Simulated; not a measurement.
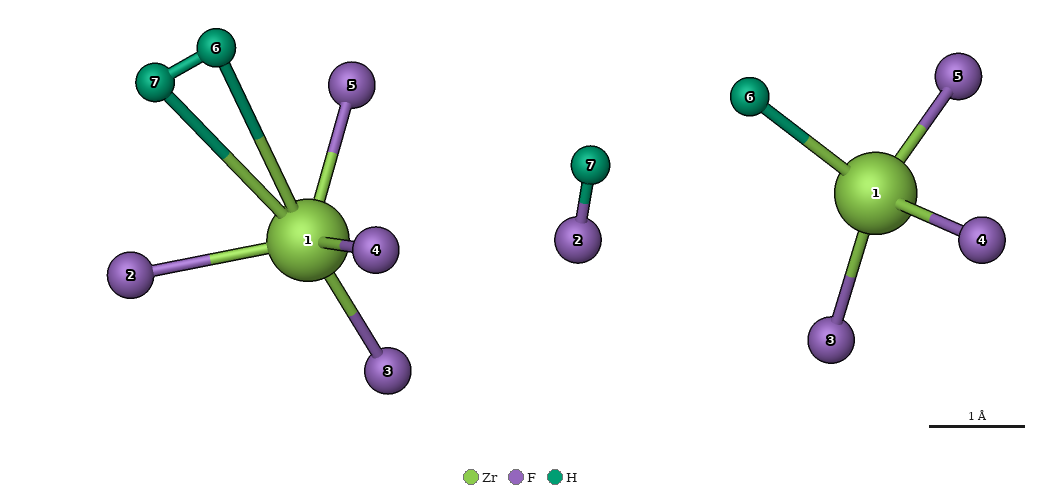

Two geometries of ZrH₂F₄, drawn at one scale. One is the start of a relaxation, the other its converged end. A ball-and-stick model, seen at a tilt.

All numbers below come from RKS r2SCANh-D4/def2-SVP. Settings: no spin polarisation; force threshold 0.03 eV/Å; at most 50 steps.

> Which geometry has the lower energy?

The left one is the relaxed one. The run was meant to prepare an end point of a later path (reaction) calculation, from a guessed geometry; whether the relaxed structure still is that end point isn't judged here. The atom that moves furthest after the best rigid fit is H7 (1.35 Å). Largest moves by element: H 1.35 Å, F 0.92 Å, Zr 0.76 Å. Near-neighbour distances that change, for instance: F2–H7 0.926 → 2.437 Å, Zr1–F2 3.172 → 1.905 Å, H6–H7 1.856 → 0.759 Å, Zr1–H6 1.855 → 2.658 Å. New bonds form, among them: H6–H7 (1.86 → 0.76 Å), Zr1–F2 (3.17 → 1.90 Å). Bonds break, among them: F2–H7 (0.93 → 2.44 Å). Bond angles that change, for instance: F3–Zr1–F4 109.4° → 106.2°. Over 16 accepted moves (17 points after the start) the energy falls by 213.8 kJ/mol. The largest force component goes from 0.21 to 0.0059 eV/Å. The line search rejected the trial step at point 9 of the run, counted from 0.

Run time: the r2SCANh-D4/def2-SVP relaxation behind this (7 atoms in its input) took 46 s of wall time on 4 threads of Arm Neoverse V1, with a peak memory of 0.24 GiB. Command: `dft run input.yaml --threads 4 --pin off --max-ram 5120MiB --backend cpu --events-out ev --progress --plain --runs-dir out`. The host was shared, and the program was a development build.
